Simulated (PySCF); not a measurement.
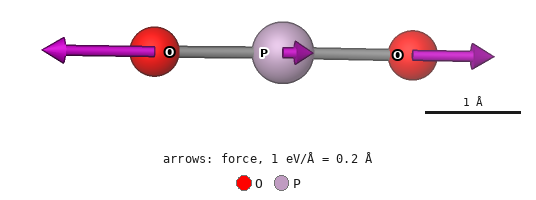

Starting geometry of PO₂ (charge +1) with the computed forces as purple arrows. Style: ball-and-stick. Shown at a tilt.

The start comes from GFN2-xTB. Its atoms were then displaced at random by about 0.01 Å.

Computed with PBE0-D3(BJ)/def2-SVP geometry optimisation, gas phase in PySCF 2.14.0, density-fitted response routines. 

> What follows when this structure is relaxed?

It isn't relaxed: the largest force vector, on an O atom, is 6.10 eV/Å. The atoms end up moving mostly along the starting forces (cosine between the two patterns 0.98). An O atom moves most after the best rigid fit: 0.060 Å. Largest moves by element: O 0.060 Å, P 0.007 Å. Among the contacts that change: O–P 1.378 → 1.443 Å. After 9 geometry steps the energy has fallen by 28.6 kJ/mol.

The PBE0-D3(BJ)/def2-SVP geometry optimisation behind this (3 atoms in its input) took 4.8 s of wall time on one thread of Arm Neoverse V1, with a peak memory of 0.26 GiB. The host was shared with other jobs.
